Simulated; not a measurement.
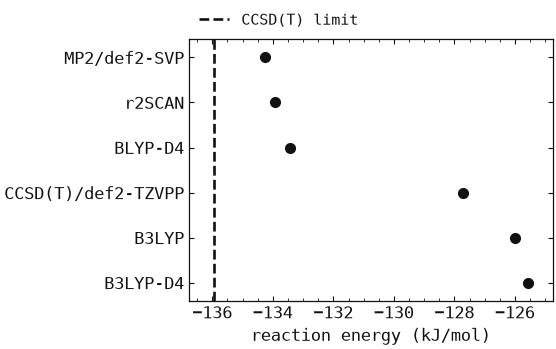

Electronic reaction energy of Si₂H₆ ([SiH3][SiH3]) + HO ([OH]) [doublet] → Si₂H₅ ([SiH2][SiH3]) [doublet] + H₂O (O) (SMILES in brackets) at several levels (functionals in def2-TZVPP unless a basis is named), isolated molecules at PBE0-D4 triple-zeta geometries, minima by their frequencies, no zero-point or thermal terms. The line is frozen-core CCSD(T) at the basis limit (MP2 extrapolated from triple and quadruple zeta, plus CCSD(T) less MP2 in a smaller set). No dispersion term is added to r2SCAN and B3LYP. The distance of MP2/def2-SVP and CCSD(T)/def2-TZVPP to the limit includes basis error. The limit lies 8.2 kJ/mol from CCSD(T)/def2-TZVPP, so the line itself is uncertain by a part of that.

What range do the values span, the line included?

From −135.9 kJ/mol (CCSD(T) limit) to −125.6 kJ/mol (B3LYP-D4).

Give the values.

```tsv
level	kJ/mol	less CCSD(T) limit
MP2/def2-SVP	−134.3	1.7
r2SCAN	−133.9	2.0
BLYP-D4	−133.4	2.5
CCSD(T)/def2-TZVPP	−127.7	8.2
B3LYP	−126.0	9.9
B3LYP-D4	−125.6	10.4
CCSD(T) limit	−135.9	0.0
```
